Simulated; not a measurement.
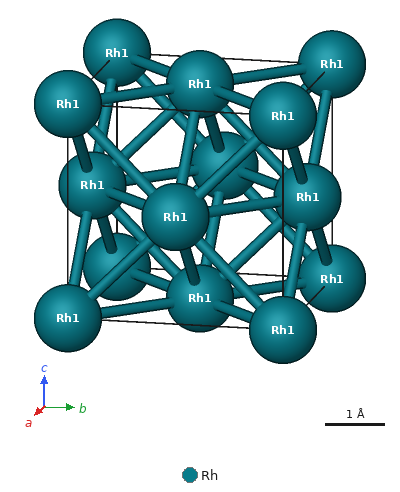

The structure as given in the input (ball-and-stick view of the cell 4 times as large as that of the calculation, set on its symmetry axes, seen slightly off an axis; atoms are numbered from 1 in the order of the input). Near neighbours in the crystal (not all of them lie inside the picture): Rh has 12 Rh at 2.69 Å.

Rh: geometry relaxation

The run: geometry relaxation of Rh (Fm-3m, 1 atom in the cell). Method and program: DFT, PBEsol, PAW with the program's default frozen-core files, scalar-relativistic, no spin polarisation.

The structure was built on a prototype by a generator; it need not be a known phase. It belongs to a series of runs on one base structure; here: bulk cell relaxed. Figures and captions count atoms from 1; the log counts them from 0 in places.

Input
```yaml
crystal:
  lattice:
    - [0.0, 1.9014762304, 1.9014762304]
    - [1.9014762304, 0.0, 1.9014762304]
    - [1.9014762304, 1.9014762304, 0.0]
  atoms:
    - { symbol: Rh, position: [0.0, 0.0, 0.0] }
kpoints:
  mp_grid: { grid: [20, 20, 20] }
scf:
  occupations: { method: fermi_dirac, width: 0.08 }
hamiltonian:
  xc: pbesol
  pseudopotentials: { kind: paw }
output:
  forces: true
  stress: true
  write_density: true
  write_potential: true
  elf: true
  volumetric_format: npy
relax:
  f_tol: 0.005
  max_steps: 40
  cell: {}
```

Command:
```bash
dft run input.yaml --threads 2 --pin off --max-ram 4096MiB --backend cpu --events-out ev --progress --plain --runs-dir out
```

What the program printed
```
Engine: dft, x86_64-unknown-linux-gnu
Pseudopotentials: kind: paw
Pseudopotential: Rh, paw, valence charge 17, recommended cutoff 420 eV (normal), Rh.paw
Functional definition: PBEsol
  exchange = pbesol_x
  correlation = pbesol_c
Crystal: 1 atoms, lattice volume = 13.750 Å³
Basis set: ecut = 420 eV, 283 PW (Γ), exchange–correlation on 36×36×36 points (8 copies of the dense FFT grid, shifted against one another)
Bands: 13, of which v1, the nominal top of the filled ones, is band 9 counted from 1 (8 counted from 0)
Symmetry: 48 space group operations
Space group: Fm-3m (ITA 225), of the structure as read, at distance tolerance 2.4e-5 Å
k-points: 256 of 8000
Non-local potential: Rh, projectors of the file, l = 0: 3, l = 1: 2, l = 2: 2, l = 3: 1
PAW form: soft (Blöchl's): semilocal exchange-correlation on the pseudo side does not see the compensation charge
PAW frozen core: Rh, regenerated for the run's functional, and the local potential with it (the file was generated under x = pbe(κ = 0.804, μ = 0.2195149727645171), c = pbe(β = 0.06672455060314922))
PAW one-centre angular grid: Rh, 590 points (default); XC on 64 Gauss nodes
Initial density: superposition of atomic densities (neutral atoms: chi_scale 0, normalization atom), corrected by the library's trained network
Initial wavefunctions: pseudopotential atomic-orbital guess
Functional: x = pbesol(κ = 0.804, μ = 0.12345679012345678), c = pbesol(β = 0.046)
SCF iter   1: F=—  HF=-6338.758694 eV  |F-HF|=—  |Δ(HF+E_count)|=         —  Δρ=9.51e-3  dr2=1.02e-2  ethr=1.77e-3  ⟨swp⟩=5.0  Hψ=18386  notcnv=0
preconditioner: auto → none  [metal: Δε(μ)=0.005 eV  Ē_g=13.938 eV  σ=0.080 eV  W_gap=0.02  n_scr=0 (ndim 8)  ℏωp=30.0 eV  f_vac=0.000  D(μ)=1.24/eV (n_scr^D=14)]
SCF iter   2: F=—  HF=-6338.755921 eV  |F-HF|=—  |Δ(HF+E_count)|=   2.77e-3  Δρ=3.79e-3  dr2=1.17e-3  ethr=5.99e-5  ⟨swp⟩=2.7  Hψ=7872  notcnv=0
SCF iter   3: F=—  HF=-6338.755577 eV  |F-HF|=—  |Δ(HF+E_count)|=   3.45e-4  Δρ=1.40e-3  dr2=4.86e-5  ethr=6.88e-6  ⟨swp⟩=2.4  Hψ=4904  notcnv=0
SCF iter   4: F=—  HF=-6338.755565 eV  |F-HF|=—  |Δ(HF+E_count)|=   1.22e-5  Δρ=9.19e-5  dr2=3.76e-7  ethr=2.86e-7  ⟨swp⟩=2.1  Hψ=5551  notcnv=0
iter 5 did not close the SCF: its close was put off for the readings that it lacked (scf_convergence_deferred on its scf_iter line)
SCF iter   5: F=-6338.755565 eV  HF=-6338.755565 eV  |F-HF|=2.80e-9  |Δ(HF+E_count)|=   7.80e-8  Δρ=2.32e-5  dr2=1.41e-8  ethr=2.21e-9  ⟨swp⟩=2.0  Hψ=5362  notcnv=0
SCF iter   6: F=-6338.755565 eV  HF=-6338.755565 eV  |F-HF|=1.35e-10  |Δ(HF+E_count)|=  7.45e-10  Δρ=4.45e-6  dr2=4.94e-10  ethr=8.28e-11  ⟨swp⟩=4.9  Hψ=16953  notcnv=0
SCF 1 converged in 6 iterations: F = -6338.755565 eV  dr2 = 4.94e-10
  greatest PAW one-centre occupation: 1.000 electrons in one spin orbital (limit 2), on the Rh atom at site 0 (counted from 0), in its partial waves of l = 0
relax step   1: F+E_penalty+E_count = -6338.75556460 eV  Δ(F+E_penalty+E_count) = +0.000e0 eV  max|allowed force component| = 0.000e0 eV/Å  Δτ_max = 0.0000 Å  P = -4.916 GPa  Ω = 13.750 Å³  (6 SCF iters, dr2 threshold 1.00e-7 eV, accepted)
Crystal: 1 atoms, lattice volume = 13.312 Å³
Basis set: ecut = 420 eV, 259 PW (Γ), exchange–correlation on 36×36×36 points (8 copies of the dense FFT grid, shifted against one another)
Initial density: handed on by an earlier stage of this run
Initial wavefunctions: those handed on with the density
iter 1 solved again at ethr=8.26e-6 eV; its pass at ethr=3.10e-3 eV (dr2=1.40e-3 eV) is discarded
SCF iter   1: F=—  HF=-6338.757024 eV  |F-HF|=—  |Δ(HF+E_count)|=         —  Δρ=3.24e-3  dr2=1.18e-3  ethr=8.26e-6  ⟨swp⟩=1.3  Hψ=22443  notcnv=0
preconditioner: auto → none  [metal: Δε(μ)=0.007 eV  Ē_g=14.315 eV  σ=0.080 eV  W_gap=0.02  n_scr=0 (ndim 8)  ℏωp=30.5 eV  f_vac=0.000  D(μ)=1.17/eV (n_scr^D=14)]
SCF iter   2: F=—  HF=-6338.756763 eV  |F-HF|=—  |Δ(HF+E_count)|=   2.61e-4  Δρ=1.53e-3  dr2=1.29e-4  ethr=6.96e-6  ⟨swp⟩=2.1  Hψ=4508  notcnv=0
SCF iter   3: F=—  HF=-6338.756737 eV  |F-HF|=—  |Δ(HF+E_count)|=   2.64e-5  Δρ=6.40e-4  dr2=1.69e-5  ethr=7.58e-7  ⟨swp⟩=2.8  Hψ=5206  notcnv=0
SCF iter   4: F=—  HF=-6338.756742 eV  |F-HF|=—  |Δ(HF+E_count)|=   5.92e-6  Δρ=6.05e-5  dr2=1.17e-7  ethr=9.93e-8  ⟨swp⟩=1.0  Hψ=3328  notcnv=0
SCF iter   5: F=-6338.756743 eV  HF=-6338.756743 eV  |F-HF|=1.47e-10  |Δ(HF+E_count)|=   1.42e-7  Δρ=5.90e-6  dr2=7.36e-10  ethr=5.88e-10  ⟨swp⟩=7.0  Hψ=16875  notcnv=0
SCF 2 converged in 5 iterations: F = -6338.756743 eV  dr2 = 7.36e-10
relax step   2: F+E_penalty+E_count = -6338.75674257 eV  Δ(F+E_penalty+E_count) = -1.178e-3 eV  max|allowed force component| = 0.000e0 eV/Å  Δτ_max = 0.0000 Å  P = +4.557 GPa  Ω = 13.312 Å³  energy of the carried Pulay correction = +2.587e-4 eV  (5 SCF iters, dr2 threshold 1.00e-7 eV, accepted)
Crystal: 1 atoms, lattice volume = 13.519 Å³
iter 1 solved again at ethr=1.37e-6 eV; its pass at ethr=3.10e-3 eV (dr2=2.33e-4 eV) is discarded
SCF iter   1: F=—  HF=-6338.759479 eV  |F-HF|=—  |Δ(HF+E_count)|=         —  Δρ=1.52e-3  dr2=2.68e-4  ethr=1.37e-6  ⟨swp⟩=2.0  Hψ=22447  notcnv=0
preconditioner: auto → none  [metal: Δε(μ)=0.007 eV  Ē_g=14.153 eV  σ=0.080 eV  W_gap=0.02  n_scr=0 (ndim 8)  ℏωp=30.3 eV  f_vac=0.000  D(μ)=1.21/eV (n_scr^D=14)]
SCF iter   2: F=—  HF=-6338.759422 eV  |F-HF|=—  |Δ(HF+E_count)|=   5.62e-5  Δρ=7.44e-4  dr2=3.15e-5  ethr=1.37e-6  ⟨swp⟩=2.2  Hψ=4736  notcnv=0
SCF iter   3: F=—  HF=-6338.759417 eV  |F-HF|=—  |Δ(HF+E_count)|=   5.79e-6  Δρ=3.08e-4  dr2=4.05e-6  ethr=1.85e-7  ⟨swp⟩=2.7  Hψ=5175  notcnv=0
SCF iter   4: F=-6338.759417 eV  HF=-6338.759417 eV  |F-HF|=2.61e-8  |Δ(HF+E_count)|=   8.23e-7  Δρ=3.13e-5  dr2=3.07e-8  ethr=5.88e-10  ⟨swp⟩=6.1  Hψ=18338  notcnv=0
SCF 3 converged in 4 iterations: F = -6338.759417 eV  dr2 = 3.07e-8
relax step   3: F+E_penalty+E_count = -6338.75941748 eV  Δ(F+E_penalty+E_count) = -2.675e-3 eV  max|allowed force component| = 0.000e0 eV/Å  Δτ_max = 0.0000 Å  P = -0.158 GPa  Ω = 13.519 Å³  energy of the carried Pulay correction = +1.353e-4 eV  (4 SCF iters, dr2 threshold 1.00e-7 eV, accepted)
Crystal: 1 atoms, lattice volume = 13.512 Å³
iter 1 solved again at ethr=1.74e-9 eV; its pass at ethr=3.10e-3 eV (dr2=2.97e-7 eV) is discarded
SCF iter   1: F=—  HF=-6338.759424 eV  |F-HF|=—  |Δ(HF+E_count)|=         —  Δρ=5.02e-5  dr2=3.13e-7  ethr=1.74e-9  ⟨swp⟩=2.0  Hψ=21610  notcnv=0
preconditioner: auto → none  [metal: Δε(μ)=0.007 eV  Ē_g=14.155 eV  σ=0.080 eV  W_gap=0.02  n_scr=0 (ndim 8)  ℏωp=30.3 eV  f_vac=0.000  D(μ)=1.21/eV (n_scr^D=14)]
SCF iter   2: F=-6338.759425 eV  HF=-6338.759425 eV  |F-HF|=2.50e-8  |Δ(HF+E_count)|=   1.43e-6  Δρ=1.83e-5  dr2=2.77e-8  ethr=3.68e-10  ⟨swp⟩=5.4  Hψ=18418  notcnv=0
SCF 4 converged in 2 iterations: F = -6338.759425 eV  dr2 = 2.77e-8
relax step   4: F+E_penalty+E_count = -6338.75942521 eV  Δ(F+E_penalty+E_count) = -7.731e-6 eV  max|allowed force component| = 0.000e0 eV/Å  Δτ_max = 0.0000 Å  P = -0.005 GPa  Ω = 13.512 Å³  energy of the carried Pulay correction = +1.395e-4 eV  (2 SCF iters, dr2 threshold 6.25e-8 eV, accepted)
Initial wavefunctions: pseudopotential atomic-orbital guess (no wavefunctions were taken with the density)
iter 1 solved again at ethr=1.17e-8 eV; its pass at ethr=3.10e-3 eV (dr2=1.99e-6 eV) is discarded
SCF iter   1: F=—  HF=-6338.759289 eV  |F-HF|=—  |Δ(HF+E_count)|=         —  Δρ=4.75e-5  dr2=8.28e-8  ethr=1.17e-8  ⟨swp⟩=3.2  Hψ=28034  notcnv=0
SCF iter   2: F=—  HF=-6338.759290 eV  |F-HF|=—  |Δ(HF+E_count)|=   1.50e-6  Δρ=1.96e-5  dr2=1.30e-8  ethr=4.87e-10  ⟨swp⟩=2.3  Hψ=5307  notcnv=0
SCF iter   3: F=—  HF=-6338.759290 eV  |F-HF|=—  |Δ(HF+E_count)|=  4.55e-11  Δρ=1.03e-5  dr2=1.71e-9  ethr=7.67e-11  ⟨swp⟩=2.3  Hψ=4300  notcnv=0
SCF iter   4: F=—  HF=-6338.759290 eV  |F-HF|=—  |Δ(HF+E_count)|=   1.16e-9  Δρ=2.91e-6  dr2=1.19e-10  ethr=1.00e-11  ⟨swp⟩=2.5  Hψ=5530  notcnv=0
SCF iter   5: F=-6338.759290 eV  HF=-6338.759290 eV  |F-HF|=2.73e-12  |Δ(HF+E_count)|=  1.49e-10  Δρ=4.15e-7  dr2=2.56e-12  ethr=1.00e-12  ⟨swp⟩=3.4  Hψ=14452  notcnv=0
SCF 5 converged in 5 iterations: F = -6338.759290 eV  dr2 = 2.56e-12
relax step   5: F+E_penalty+E_count = -6338.75929033 eV  Δ(F+E_penalty+E_count) = +1.349e-4 eV  max|allowed force component| = 0.000e0 eV/Å  Δτ_max = 0.0000 Å  P = -0.003 GPa  Ω = 13.512 Å³  stress off target by 2.95e-3 GPa  SCF on the basis re-selected at this cell (its energy is not comparable with the rows above)  (5 SCF iters)
```

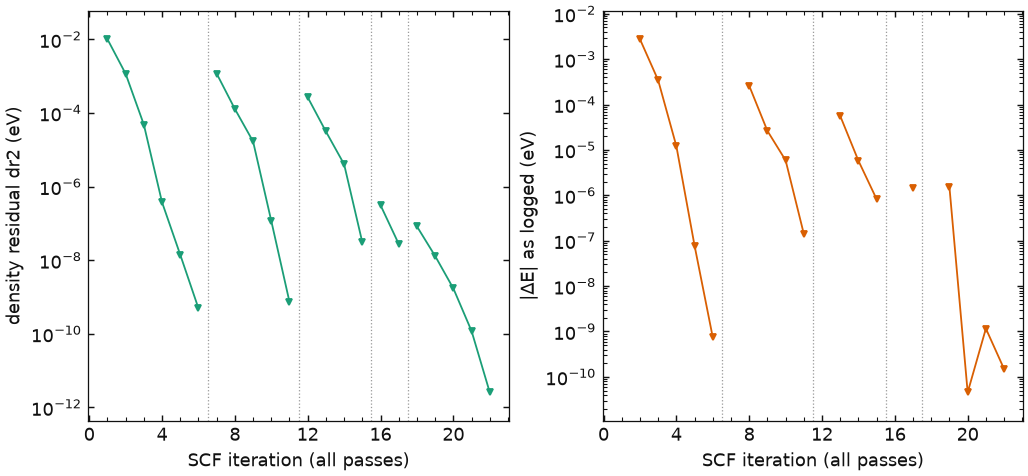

Convergence of the self-consistent field: density residual dr2 and size of the energy change against the SCF iteration. The dotted lines part the SCF passes of the relaxation: geometry steps, rejected trials and re-solves on a re-selected basis. The 5 passes take 2 to 6 iterations each, 22 in all.

```
basis re-selected at this cell: Δ(F+E_penalty+E_count) = +1.349e-4 eV, ΔP = +0.002 GPa vs the last step (what re-selecting the basis moved, of the pressure what is left beyond the Pulay correction that the steps carried, after the strain that the cell walked since its last selection, with what the two solves' SCF thresholds leave and, on support functions, any second-order correction that the steps lacked; it is no measure of the basis error at this ecutwfc). This SCF's stress stands 2.95e-3 GPa from its target on what of the cell is left free (relax.cell.stress_tol is 5.00e-2 GPa) and its largest allowed force component is 0.00e0 eV/Å (relax.f_tol is 5.00e-3 eV/Å): within both
SCF converged after 5 iterations
Free energy (F): -6338.759290 eV
Harris-Foulkes:  -6338.759290 eV  (|F-HF|=2.73e-12)
Internal energy: -6338.733164 eV  (E = F + TS)
E sigma→0 (E₀):  -6338.746227 eV
Entropy (-TS):   -0.026126 eV (-26.126 meV/atom)
Fermi energy:    22.744932 eV
--- Per-component energies (eV) ---
  E_band       = -80.091094
  E_kinetic    = 573.723714
  E_local      = -1542.097342  (includes V_loc(G=0)·N_el)
  E_nonlocal   = 356.290974
  E_hartree    = 540.933380
  E_xc         = -220.841130
  E_vxc        = -278.271771  (∫ρ·V_xc dr)
  E_paw        = -3523.809500  (= ΣΔE_a)
  E_vpaw       = -271.604230  (= ΣTr[D̂ρ^β])
  E_aug_tail   = 0.000802  (compensation charges beyond the density's cutoff)
  E_ewald      = -2523.210264
  E_core_change = 0.276200  (= ΣΔE_core)
  E_smearing   = -0.026126  (= −TS)
  E_closure    = 0.000000  (closes the sum)
  Σ components = -6338.759290   (vs F -6338.759290, Δ=0.00e0)
--- Forces (eV/Å), atoms counted from 1 ---
  atom   1  Rh    -0.00000000     0.00000000    -0.00000000
  max |Σ_I F_I| component: 2.63e-31 eV/Å
--- Stress (GPa, compression-positive) ---
       -0.002952      -0.000000      -0.000000
       -0.000000      -0.002952      -0.000000
       -0.000000       0.000000      -0.002952
  P = ⅓ Tr σ = -0.0030 GPa (-0.030 kbar)
--- Band table (eV; the first three rows and the last of 256) ---
  k-point 0: bands = ["-56.1209", "-23.5851", "-23.5851", "-23.5851", "14.5628", "19.5642", "19.5642", "19.5642", "21.7354", "21.7354", "38.4586", "43.8780", "43.8780"]
  k-point 1: bands = ["-56.1179", "-23.6050", "-23.5878", "-23.5878", "14.6658", "19.5172", "19.6054", "19.6054", "21.7118", "21.7118", "38.6097", "43.3339", "44.0270"]
  k-point 2: bands = ["-56.1093", "-23.6624", "-23.5955", "-23.5955", "14.9640", "19.3949", "19.7164", "19.7164", "21.6566", "21.6566", "39.0261", "42.1336", "44.4682"]
  k-point 255: bands = ["-55.9579", "-24.1006", "-24.1006", "-23.8810", "17.5630", "18.8162", "18.8162", "21.5044", "23.7776", "32.4348", "32.4348", "34.0532", "35.5306"]
--- Relaxed structure (4 steps of the walk, 4 accepted, 1 SCFs on fresh bases) ---
  F+E_penalty+E_count = -6338.75929033 eV   max|allowed force component| = 0.000e0 eV/Å   (the final SCF, on the basis selected at the relaxed cell)
  cell:  # Å, volume = 13.5119 Å³
    - [-7.643058049343389e-35, 1.8904381982265157, 1.8904381982265157]
    - [1.8904381982265157, -7.70675019975458e-34, 1.8904381982265157]
    - [1.8904381982265157, 1.8904381982265157, -1.1910432126893441e-33]
  atoms:
    - { symbol: Rh, position: [0.0, 0.0, 0.0] }
```

File rho_z.tsv
```
# z_ang	rho[e/angstrom^3]
# format = dft-planar-average/11
# lattice	-0.000000000	1.890438198	1.890438198
# lattice	1.890438198	-0.000000000	1.890438198
# lattice	1.890438198	1.890438198	-0.000000000
# sites	1
# site	45	0.000000000	0.000000000	0.000000000
0.000000	2.539948e0
0.148527	2.437551e0
0.297054	2.148144e0
0.445581	1.731319e0
0.594107	1.282875e0
0.742634	8.906680e-1
0.891161	6.037961e-1
1.039688	4.344710e-1
1.188215	3.568738e-1
1.336742	3.353083e-1
1.485269	3.568738e-1
1.633795	4.344710e-1
1.782322	6.037961e-1
1.930849	8.906680e-1
2.079376	1.282875e0
2.227903	1.731319e0
2.376430	2.148144e0
2.524956	2.437551e0
```

File v_z.tsv
```
# z_ang	v_es[eV]	v_tot[eV]
# format = dft-planar-average/11
# xc	pbesol
# density_cutoff_ev	1680
# datasets	Rh=:simpson_from_first_knot:soft:shift=-741675
# lattice	-0.000000000	1.890438198	1.890438198
# lattice	1.890438198	-0.000000000	1.890438198
# lattice	1.890438198	1.890438198	-0.000000000
# sites	1
# site	45	0.000000000	0.000000000	0.000000000
0.000000	-3.972589e0	-2.098916e1
0.148527	-3.177887e0	-2.002241e1
0.297054	-8.801465e-1	-1.722561e1
0.445581	2.681334e0	-1.288858e1
0.594107	7.118315e0	-7.486344e0
0.742634	1.186968e1	-1.697628e0
0.891161	1.623021e1	3.637823e0
1.039688	1.952992e1	7.713342e0
1.188215	2.139432e1	1.005776e1
1.336742	2.194033e1	1.076228e1
1.485269	2.139432e1	1.005776e1
1.633795	1.952992e1	7.713342e0
1.782322	1.623021e1	3.637823e0
1.930849	1.186968e1	-1.697628e0
2.079376	7.118315e0	-7.486344e0
2.227903	2.681334e0	-1.288858e1
2.376430	-8.801465e-1	-1.722561e1
2.524956	-3.177887e0	-2.002241e1
```

Trajectory as extended XYZ (Å, eV, eV/Å), 5 frames, from step=1 to step=5
```
1
Lattice="0.0000 1.9015 1.9015 1.9015 0.0000 1.9015 1.9015 1.9015 0.0000" Properties=species:S:1:pos:R:3:forces:R:3 step=1 energy=-6338.75557 pressure_GPa=-4.92
Rh    0.0000    0.0000    0.0000    0.0000   0.0000   0.0000
1
Lattice="0.0000 1.8811 1.8811 1.8811 0.0000 1.8811 1.8811 1.8811 0.0000" Properties=species:S:1:pos:R:3:forces:R:3 step=2 energy=-6338.75674 pressure_GPa=4.56
Rh    0.0000    0.0000    0.0000    0.0000   0.0000   0.0000
1
Lattice="0.0000 1.8908 1.8908 1.8908 0.0000 1.8908 1.8908 1.8908 0.0000" Properties=species:S:1:pos:R:3:forces:R:3 step=3 energy=-6338.75942 pressure_GPa=-0.16
Rh    0.0000    0.0000    0.0000    0.0000   0.0000   0.0000
1
Lattice="0.0000 1.8904 1.8904 1.8904 0.0000 1.8904 1.8904 1.8904 0.0000" Properties=species:S:1:pos:R:3:forces:R:3 step=4 energy=-6338.75943 pressure_GPa=-0.01
Rh    0.0000    0.0000    0.0000    0.0000   0.0000   0.0000
1
Lattice="0.0000 1.8904 1.8904 1.8904 0.0000 1.8904 1.8904 1.8904 0.0000" Properties=species:S:1:pos:R:3:forces:R:3 step=5 energy=-6338.75929 pressure_GPa=-0.00
Rh    0.0000    0.0000    0.0000    0.0000   0.0000   0.0000
```

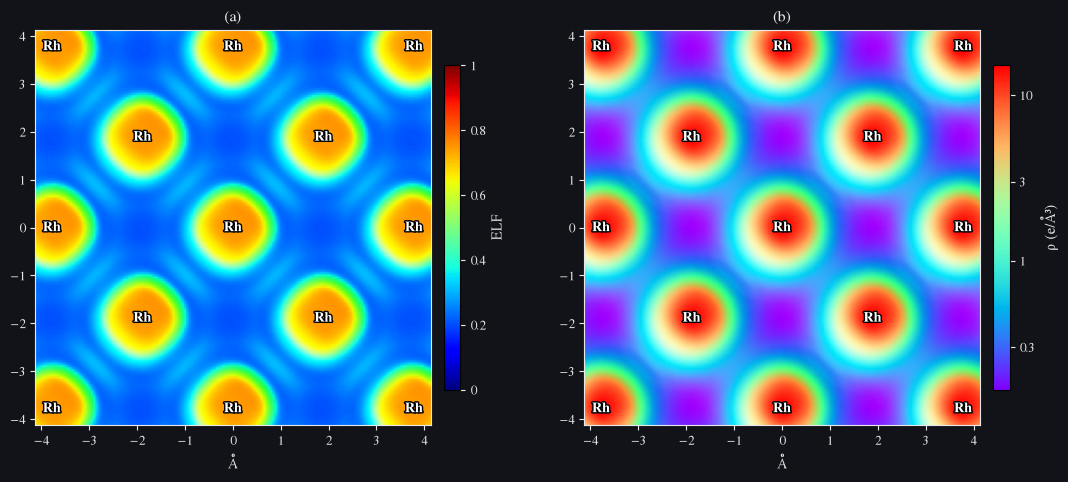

(a) ELF; (b) valence electron density on the (100) plane of the conventional cell. Atoms in the plane: Rh. Rh–Rh (2.67 Å): ρ is about 0.37 e/Å³ halfway; the ELF is about 0.25 at the midpoint; no shared electron pair. Away from the nuclei the density in this plane falls to 0.17 e/Å³ at its lowest. The strong features right at Rh lie inside the PAW spheres (semicore, d or f shells) and say nothing about bonding. In a PAW calculation such maps are meaningful between the atoms, not at the nuclei.

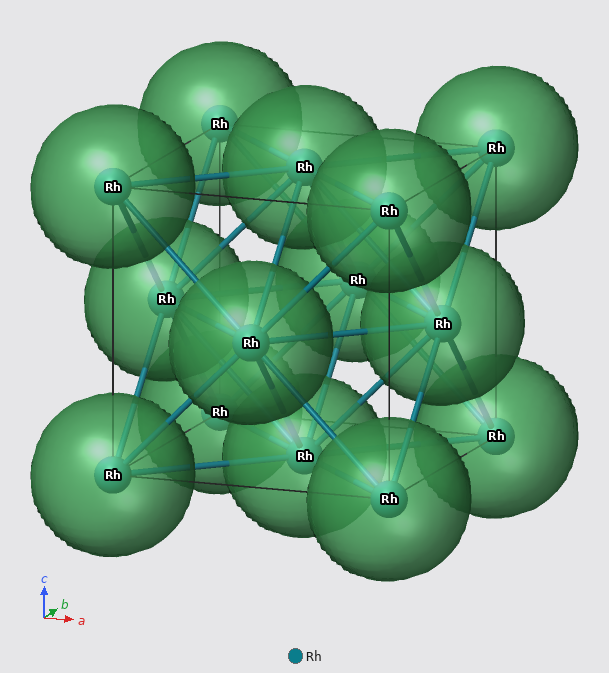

Isosurface of the valence electron density at 0.6 e/Å³ (green), seen slightly off an axis. Sticks mark near contacts. The outline is the cell set on symmetry axes. At this value the density breaks into separate islands; it holds about 80 % of the electrons treated as valence (semicore included). It is pinched off along the Rh–Rh (2.67 Å) contacts. On the grid the lowest density along these lines, outside the cores, is 0.37 e/Å³ (Rh–Rh, 2.67 Å).

Key numbers

```tsv
quantity	value
outcome	converged
space group (tolerance 0.01 Å)	Fm-3m (225)
electrons treated	17
free energy	−6338.7593 eV
Fermi energy	22.745 eV
pressure	0.00 GPa
final volume	13.51 Å³
largest force (length of the vector) at the end	under 0.001 eV/Å
final cell	a = 2.673 Å, b = 2.673 Å, c = 2.673 Å, α = 60.00°, β = 60.00°, γ = 60.00°
hardware	2 threads of Intel Xeon (Sapphire Rapids), 64 GiB of memory available, shared host
wall time	4.7 s (CPU time 8.1 s)
peak memory	0.38 GiB
```
